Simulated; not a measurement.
Geometry relaxation, with input and output: InHOF

- system: InHOF, multiplicity 2
- method: B3LYP/def2-SVP, UKS, core potentials def2-SVP

Figures and captions count atoms from 1; the log counts them from 0 in places.

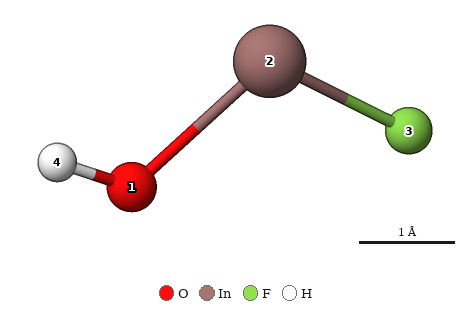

Fig. 1: The starting structure (ball-and-stick view, seen at a tilt; atoms are numbered from 1 in the order of the input). Sticks mark near contacts.

### Summary

| quantity | value |
| --- | --- |
| outcome | converged |
| total energy | −365.739253 hartree |
| basis functions | 59 |
| largest force | 0.001 eV/Å |
| ⟨S²⟩ | 0.755 |
| SCF solution under orbital rotations | stable |
| dipole moment | 3.89 D |
| hardware | 1 thread of Arm Neoverse V2, 24 GiB of memory available, shared host |
| wall time | 17 s |
| peak memory | 0.15 GiB |

### The input
```yaml
crystal:
  periodic: [false, false, false]
  atoms:
    - {symbol: O, position_ang: [-1.279500, -0.345900, -0.577400]}
    - {symbol: In, position_ang: [0.480100, 0.042500, 0.210000]}
    - {symbol: F, position_ang: [1.185900, -1.654700, 0.841500]}
    - {symbol: H, position_ang: [-1.725200, 0.429800, -0.925700]}
basis:
  gaussian: {orbitals: def2-SVP}
magnetization: {spin_polarized: true, initial_magnetization: 1}
hamiltonian: {xc: {name: B3LYP}}
relax: {}
```

Run as:
```bash
dft run job.yaml --threads 1 --pin off --max-ram 3480MiB --events-out events.jsonl --progress --plain --runs-dir runs
```

### Output
```
The last accepted step is kept in runs//last_step.txt (removed where the run ends without a failure and the disk answers)
Functional definition: B3LYP
  name "B3LYP"
  parameter a0 = 0.2
  parameter ax = 0.72
  parameter ac = 0.81
  exchange = (1 - a0 - ax)*slater_x + ax*b88_x + a0*exact_x
  correlation = (1 - ac)*vwn_rpa_c + ac*lyp_c
704 factors; integrals over basis functions are off by at most 1.7e-4 eV
mean field evaluation 1: about -9943.0370 eV, gradient 4.9e1 eV
mean field evaluation 2: about -9858.5364 eV, gradient 1.3e2 eV
mean field evaluation 4: about -9951.1550 eV, gradient 1.7e1 eV
mean field evaluation 8: about -9952.1767 eV, gradient 1.9e-1 eV
mean field evaluation 16: about -9952.1769 eV, gradient 5.0e-5 eV
mean field -9952.17691016 eV, -365.7357556207 hartree, gradient 5.0e-5 eV, S^2 0.754064; 0 other end points of the search recorded, 0 dependent functions left out
the calculation of the forces begins
reference -9952.17711985 eV, -365.7357633265 hartree; 20, 19 occupied and 39, 40 virtual orbitals, 704 factors
relax step   1: F+E_penalty+E_count = -9952.17691016 eV  Δ(F+E_penalty+E_count) = +0.000e0 eV  max|allowed force component| = 1.027e0 eV/Å  Δτ_max = 0.0000 Å  (28 SCF iters, accepted)
these checks for a lower state are left out or cut short: starts, cluster_reference, orbital_swaps, neighbouring_geometries, increment
704 factors; integrals over basis functions are off by at most 1.8e-4 eV
mean field -9952.26427646 eV, -365.7389662730 hartree, gradient 8.9e-6 eV, S^2 0.755111; 0 other end points of the search recorded, 0 dependent functions left out
the calculation of the forces begins
reference -9952.26448666 eV, -365.7389739975 hartree; 20, 19 occupied and 39, 40 virtual orbitals, 704 factors
relax step   2: F+E_penalty+E_count = -9952.26427646 eV  Δ(F+E_penalty+E_count) = -8.737e-2 eV  max|allowed force component| = 1.971e-1 eV/Å  Δτ_max = 0.1105 Å  (34 SCF iters, accepted)
these checks for a lower state are left out or cut short: starts, cluster_reference, orbital_swaps, neighbouring_geometries, increment
704 factors; integrals over basis functions are off by at most 1.9e-4 eV
mean field -9952.27088068 eV, -365.7392089735 hartree, gradient 1.6e-5 eV, S^2 0.755378; 0 other end points of the search recorded, 0 dependent functions left out
the calculation of the forces begins
reference -9952.27109151 eV, -365.7392167212 hartree; 20, 19 occupied and 39, 40 virtual orbitals, 704 factors
relax step   3: F+E_penalty+E_count = -9952.27088068 eV  Δ(F+E_penalty+E_count) = -6.604e-3 eV  max|allowed force component| = 6.537e-2 eV/Å  Δτ_max = 0.0455 Å  (34 SCF iters, accepted)
these checks for a lower state are left out or cut short: starts, cluster_reference, orbital_swaps, neighbouring_geometries, increment
704 factors; integrals over basis functions are off by at most 1.9e-4 eV
mean field evaluation 32: about -9952.2344 eV, gradient 1.6e0 eV
mean field -9952.27093970 eV, -365.7392111424 hartree, gradient 2.6e-5 eV, S^2 0.755492; 0 other end points of the search recorded, 0 dependent functions left out
the calculation of the forces begins
reference -9952.27115093 eV, -365.7392189049 hartree; 20, 19 occupied and 39, 40 virtual orbitals, 704 factors
relax step   4: F+E_penalty+E_count = -9952.27093970 eV  Δ(F+E_penalty+E_count) = -5.902e-5 eV  max|allowed force component| = 1.088e-1 eV/Å  Δτ_max = 0.0281 Å  (33 SCF iters, accepted)
these checks for a lower state are left out or cut short: starts, cluster_reference, orbital_swaps, neighbouring_geometries, increment
704 factors; integrals over basis functions are off by at most 1.9e-4 eV
mean field -9952.27185008 eV, -365.7392445983 hartree, gradient 2.6e-5 eV, S^2 0.755407; 0 other end points of the search recorded, 0 dependent functions left out
the calculation of the forces begins
reference -9952.27206108 eV, -365.7392523524 hartree; 20, 19 occupied and 39, 40 virtual orbitals, 704 factors
relax step   5: F+E_penalty+E_count = -9952.27185008 eV  Δ(F+E_penalty+E_count) = -9.104e-4 eV  max|allowed force component| = 1.081e-2 eV/Å  Δτ_max = 0.0114 Å  (34 SCF iters, accepted)
these checks for a lower state are left out or cut short: starts, cluster_reference, orbital_swaps, neighbouring_geometries, increment
704 factors; integrals over basis functions are off by at most 1.9e-4 eV
mean field -9952.27185995 eV, -365.7392449609 hartree, gradient 8.2e-5 eV, S^2 0.755413; 0 other end points of the search recorded, 0 dependent functions left out
the calculation of the forces begins
reference -9952.27207093 eV, -365.7392527144 hartree; 20, 19 occupied and 39, 40 virtual orbitals, 704 factors
relax step   6: F+E_penalty+E_count = -9952.27185995 eV  Δ(F+E_penalty+E_count) = -9.868e-6 eV  max|allowed force component| = 8.495e-4 eV/Å  Δτ_max = 0.0021 Å  (23 SCF iters, accepted)
704 factors; integrals over basis functions are off by at most 1.9e-4 eV
mean field evaluation 64: about -9952.2719 eV, gradient 1.3e-3 eV
```

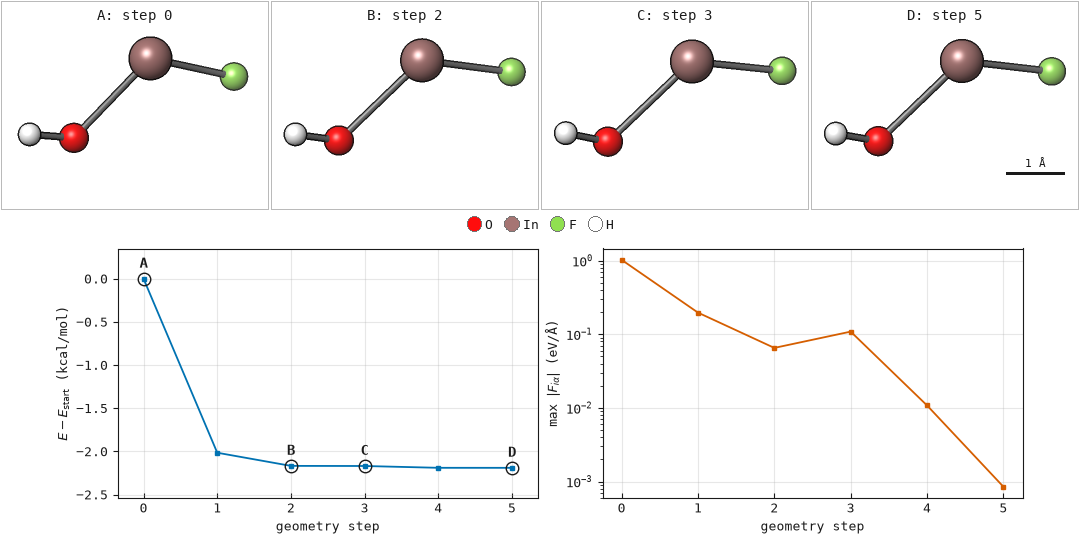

Fig. 2: Frames of the relaxation (ball-and-stick view, seen at a tilt) above the curves, on which the letters mark them (the first geometry is step 0 here and step 1 in the log).

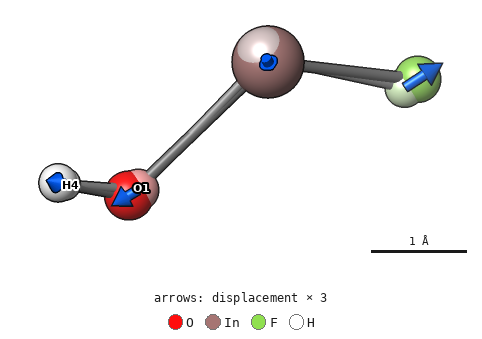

Fig. 3: Start (faint) and end (solid) with the displacements as blue arrows, magnified 3 times (ball-and-stick view, seen at a tilt). The two geometries are laid on each other by the best rigid fit. The atom that moves furthest after the best rigid fit is F3 (0.16 Å). By element the largest moves are F 0.16 Å, O 0.11 Å, H 0.09 Å, In 0.08 Å. Distances before and after: O1–In2 1.966 → 2.050 Å, In2–F3 1.944 → 1.985 Å, O1–H4 0.960 → 0.971 Å. Among the angles that change: O1–In2–F3 106.4° → 114.8°, In2–O1–H4 113.6° → 111.6°. After 5 geometry steps the energy has fallen by 2.19 kcal/mol. The largest force component goes from 1 to 0.00085 eV/Å. (Atoms are counted from 1 in the order of the input.)

```
mean field -9952.27185995 eV, -365.7392449609 hartree, gradient 8.2e-5 eV, S^2 0.755413; 1 other end points of the search recorded, 0 dependent functions left out
the calculation of the forces begins
reference -9952.27207093 eV, -365.7392527144 hartree; 20, 19 occupied and 39, 40 virtual orbitals, 704 factors
Total energy: -9952.27207093 eV, -365.7392527144 hartree
Atom 0 at    -1.378304    -0.325236    -0.628896 Å, force     0.000633    -0.000368     0.000405 eV/Å
Atom 1 at     0.466109    -0.033190     0.216082 Å, force    -0.000850    -0.000186    -0.000362 eV/Å
Atom 2 at     1.331174    -1.676596     0.915724 Å, force     0.000021     0.000145    -0.000032 eV/Å
Atom 3 at    -1.757680     0.506722    -0.954510 Å, force     0.000195     0.000409    -0.000011 eV/Å
Dipole moment:    -0.077532     0.788657    -0.171930 e Å
```

### Trajectory as extended XYZ (Å, eV, eV/Å), 6 frames, from step=1 to step=6
```
4
Properties=species:S:1:pos:R:3:forces:R:3 step=1 energy=-9952.17691
O    -1.2795   -0.3459   -0.5774   -1.0271  -0.4344  -0.4242
In    0.4801    0.0425    0.2100    0.8753   0.7972   0.2888
F     1.1859   -1.6547    0.8415    0.4534  -0.7049   0.3400
H    -1.7252    0.4298   -0.9257   -0.3016   0.3420  -0.2046
4
Properties=species:S:1:pos:R:3:forces:R:3 step=2 energy=-9952.26428
O    -1.3350   -0.3192   -0.6089   -0.1971  -0.1650  -0.0675
In    0.4892    0.0036    0.2211    0.1276   0.0702   0.0499
F     1.2800   -1.6832    0.8920    0.0745  -0.0494   0.0446
H    -1.7729    0.4704   -0.9558   -0.0050   0.1443  -0.0270
4
Properties=species:S:1:pos:R:3:forces:R:3 step=3 energy=-9952.27088
O    -1.3650   -0.3191   -0.6234   -0.0654  -0.0215  -0.0280
In    0.4758   -0.0233    0.2192    0.0235  -0.0195   0.0147
F     1.3209   -1.6825    0.9117   -0.0095   0.0370  -0.0109
H    -1.7705    0.4966   -0.9591    0.0514   0.0040   0.0242
4
Properties=species:S:1:pos:R:3:forces:R:3 step=4 energy=-9952.27094
O    -1.3896   -0.3277   -0.6339    0.0718   0.0460   0.0270
In    0.4616   -0.0445    0.2158   -0.1088   0.0888  -0.0679
F     1.3412   -1.6714    0.9197    0.0407  -0.0976   0.0364
H    -1.7519    0.5153   -0.9532   -0.0037  -0.0372   0.0045
4
Properties=species:S:1:pos:R:3:forces:R:3 step=5 energy=-9952.27185
O    -1.3796   -0.3251   -0.6293    0.0017  -0.0108   0.0026
In    0.4647   -0.0347    0.2158    0.0091  -0.0027   0.0049
F     1.3331   -1.6763    0.9165   -0.0046   0.0044  -0.0029
H    -1.7569    0.5077   -0.9545   -0.0063   0.0091  -0.0045
4
Properties=species:S:1:pos:R:3:forces:R:3 step=6 energy=-9952.27186
O    -1.3783   -0.3252   -0.6289    0.0006  -0.0004   0.0004
In    0.4661   -0.0332    0.2161   -0.0008  -0.0002  -0.0004
F     1.3312   -1.6766    0.9157    0.0000   0.0001   0.0000
H    -1.7577    0.5067   -0.9545    0.0002   0.0004   0.0000
```

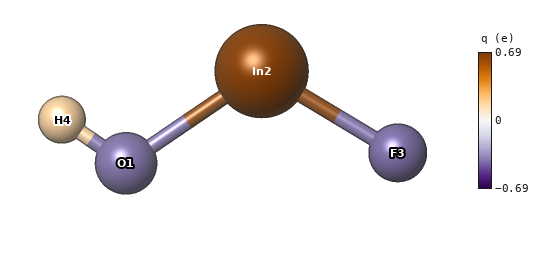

Fig. 4: Mulliken charges, as the colour of each atom (ball-and-stick view, seen on its broad side; atoms are numbered from 1 in the order of the input). By element: O −0.42, In +0.66, F −0.42 and H +0.18 e.
